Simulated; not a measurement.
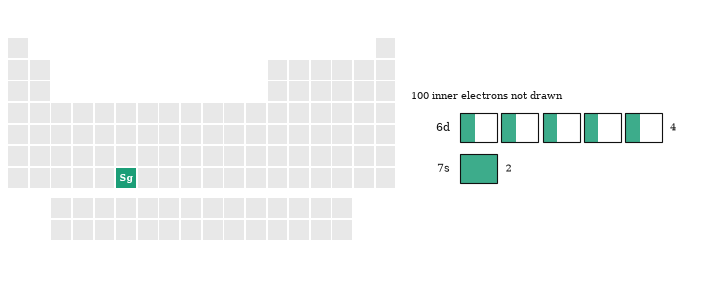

Figure 1. Left, the place of seaborgium in the periodic table; right, the outer shells as the input fills them: a box for each of the 2l + 1 orbitals, shaded by the share of the shell that is filled, with the electron count at the right.

# Atomic calculation for Sg

A free Sg atom in the configuration [Rn] 5f14 6d4 7s2 (high spin). Computed at this level: non-relativistic Kohn-Sham, LDA (Slater exchange, Perdew-Wang correlation), spin-polarised, spherical densities, point nucleus (the in-house radial solver).

The program's output:
```
1s      1   1.0000       -4951.81632317
2s      1   1.0000        -883.96870269
2p      1   3.0000        -859.49670335
3s      1   1.0000        -233.37614079
3p      1   3.0000        -220.97624388
3d      1   5.0000        -197.72391895
4s      1   1.0000         -63.38963660
4p      1   3.0000         -57.37166420
4d      1   5.0000         -46.05105536
4f      1   7.0000         -30.12919949
5s      1   1.0000         -14.44316349
5p      1   3.0000         -11.89530477
5d      1   5.0000          -7.30639940
5f      1   7.0000          -1.63953865
6s      1   1.0000          -2.10047188
6p      1   3.0000          -1.34822387
6d      1   4.0000          -0.26813500
7s      1   1.0000          -0.17994537
1s      2   1.0000       -4951.81620318
2s      2   1.0000        -883.96491900
2p      2   3.0000        -859.49357815
3s      2   1.0000        -233.37446119
3p      2   3.0000        -220.97467062
3d      2   5.0000        -197.72158360
4s      2   1.0000         -63.38695064
4p      2   3.0000         -57.36885719
4d      2   5.0000         -46.04786939
4f      2   7.0000         -30.12625301
5s      2   1.0000         -14.43744068
5p      2   3.0000         -11.88943306
5d      2   5.0000          -7.29952910
5f      2   7.0000          -1.62504465
6s      2   1.0000          -2.04617431
6p      2   3.0000          -1.28538317
6d      2   0.0000          -0.19802162
7s      2   1.0000          -0.14766708
Etot -35917.972709908194
Ekin 35909.45844270554
Encl -85222.7741690192
Eh 13933.21099096616
Exc -537.8679745606835
err 2.2806279040177175e-09
it 14
```

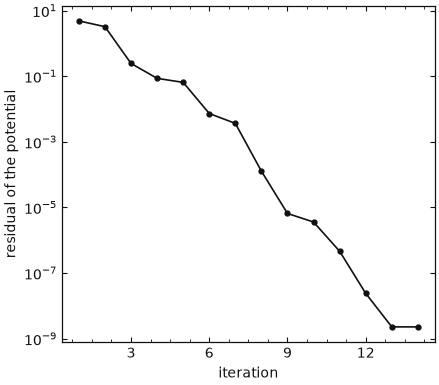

Figure 2. Convergence: residual of the potential against the iteration. The residual falls almost steadily, with no more than small rises or pauses. It goes from 4.8 to 2.3×10⁻⁹ in 14 steps.

Slater integrals of the outer shells (hartree):

```
 integral   value
F0(7s,7s)  0.2437
F0(7s,6d)  0.2899
G2(7s,6d)  0.0652
F0(7s,6p)  0.3048
G1(7s,6p)  0.0186
F0(7s,5f)  0.3176
G3(7s,5f)  0.0091
F0(6d,6d)  0.4254
F2(6d,6d)  0.2221
F4(6d,6d)  0.1467
F0(6d,6p)  0.4919
F2(6d,6p)  0.2423
G1(6d,6p)  0.2849
G3(6d,6p)  0.1772
```

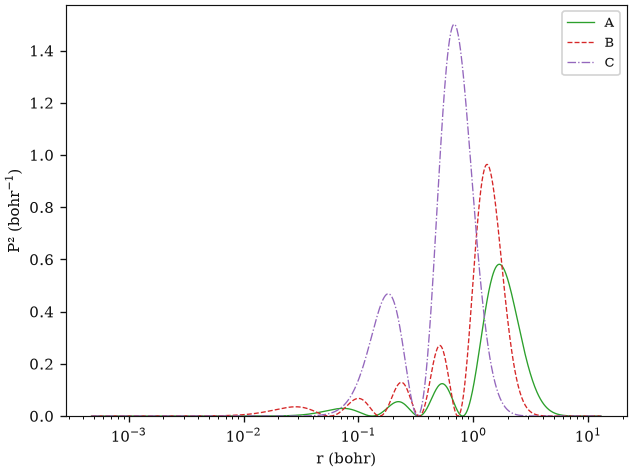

Figure 3. The radial probability densities P² of 6d up, 5f up and 6p up. A is 6d up; B is 6p up; C is 5f up. 5f up: outer maximum at 0.681 bohr, ⟨r⟩ = 0.818 bohr, 1 node, eigenvalue −44.6 eV; 6p up: outer maximum at 1.31 bohr, ⟨r⟩ = 1.48 bohr, 4 nodes, eigenvalue −36.7 eV; 6d up: outer maximum at 1.68 bohr, ⟨r⟩ = 2.13 bohr, 3 nodes, eigenvalue −7.30 eV.

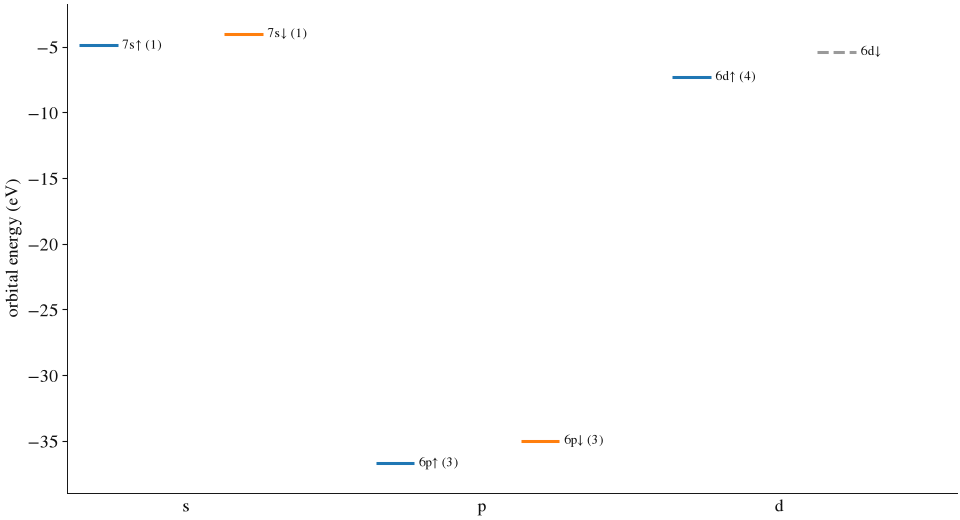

Figure 4. The outer levels are drawn by angular momentum (occupations in brackets, up spins at the left of each column and down spins at the right, empty levels dashed). The highest occupied level is 7s down at −4.02 eV. From the top down the occupied levels run 7s down (−4.02 eV), 7s up (−4.90 eV), 6d up (−7.30 eV), 6p down (−35.0 eV), 6p up (−36.7 eV). The lowest empty level drawn is 6d down at −5.39 eV, below the highest occupied one, so this filling isn't the aufbau one. The largest exchange splitting (down less up) among the shells drawn in both spins is that of 6d, 1.91 eV. The order isn't aufbau: the empty 6d down level lies under the highest occupied one.

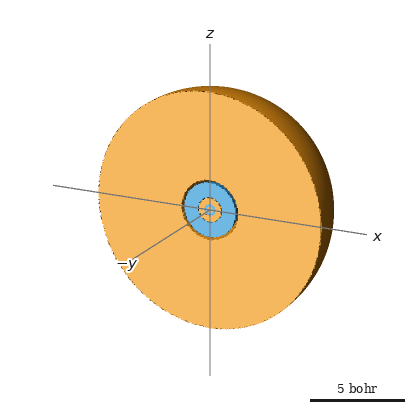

Figure 5. One occupied orbital of down spin is shown. The surface of constant |ψ| that holds about 95 % of the electron is drawn, orange where ψ is positive and blue where it is negative, with the half in front of the xz plane cut away and the cut face painted. The radial function comes from the spherical calculation and is multiplied by a real spherical harmonic; the overall sign is chosen so that the largest lobe of P(r) is positive. It is 7s of down spin. It has no angular node and 6 radial nodes, at r = 0.0180, 0.0661, 0.160, 0.336, 0.690 and 1.59 bohr; only the outer 2 can be made out at this scale. The outermost maximum of P² lies at 3.32 bohr, ⟨r⟩ = 3.96 bohr, 90 % of the charge lies within 5.87 bohr, and the eigenvalue is −4.02 eV, with 1 electron in the shell for this spin.

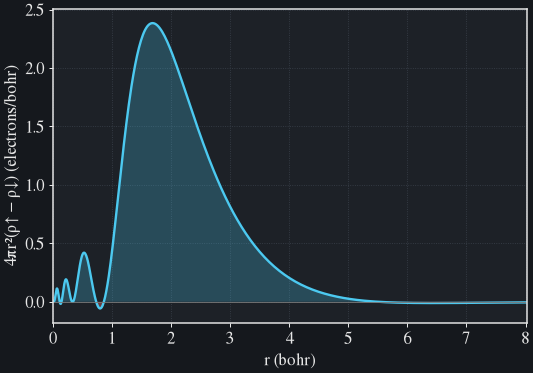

Figure 6. The radial spin density. The curve integrates to 4 unpaired electrons, held by 6d (+4). Its largest value, 2.38 electrons/bohr, lies near r = 1.7 bohr. Regions of the opposite sign hold 0.032 electrons in all, from the polarisation of filled shells. At the nucleus the spin density is 0.0269 bohr⁻³.

Input file:
```
Z 106
configuration [Rn] 5f14 6d4 7s2
relativity non-relativistic
functional lda,pw
spin polarised
nucleus point
max_iterations 96
```

Energies in input and log are in hartree, lengths in bohr.

The run was one of a batch that the task file lists, launched with:
```bash
python <driver script> task.json out
```

Summary:

```tsv
quantity	value
outcome	converged
total energy	−35917.9727 hartree
kinetic energy	35909.4584 hartree
electron–nucleus energy	−85222.7742 hartree
Hartree energy	13933.2110 hartree
exchange–correlation energy	−537.867975 hartree
radius at density 0.001 e/bohr³	5.11 bohr
SCF iterations	14
hardware	1 thread of Intel Xeon, 108 GiB of memory available, shared host
wall time	2.8 s
```

Remarks:

Relativity is left out, which matters for an atom this heavy.
